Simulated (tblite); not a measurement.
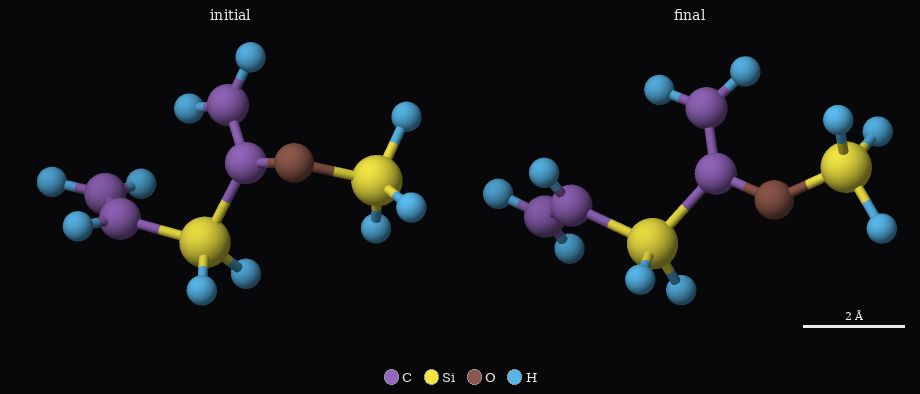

The structure of C4H10OSi2 before (left) and after (right) a relaxation, at one scale.

A ball-and-stick model, seen at a tilt.

Level of theory: tblite 0.8.0, GFN2-xTB geometry optimisation, gas phase. 

Describe what moved and what it gained.

An H atom moves most after the best rigid fit: 2.09 Å. Largest moves by element: H 2.09 Å, O 1.15 Å, C 0.61 Å, Si 0.34 Å. Among the contacts that change: O–Si 1.736 → 1.624 Å, C–Si 1.838 → 1.883 Å, C–Si 1.855 → 1.897 Å, C–H 1.106 → 1.080 Å. Bond angles that change, for instance: C–O–Si 117.5° → 133.7°, Si–C–O 121.7° → 110.2°, O–Si–H 107.3° → 99.2°. Among other motions, groups turn about C–O by about 95°, C–Si by about 35°, C–Si by about 25°. Over 230 geometry steps the energy falls by 12.7 kcal/mol.

The GFN2-xTB geometry optimisation behind this (17 atoms in its input) took 1.3 s of wall time on one thread of Intel Xeon 6975P-C, with a peak memory of 0.18 GiB. The host was shared with other jobs, which can slow a run.
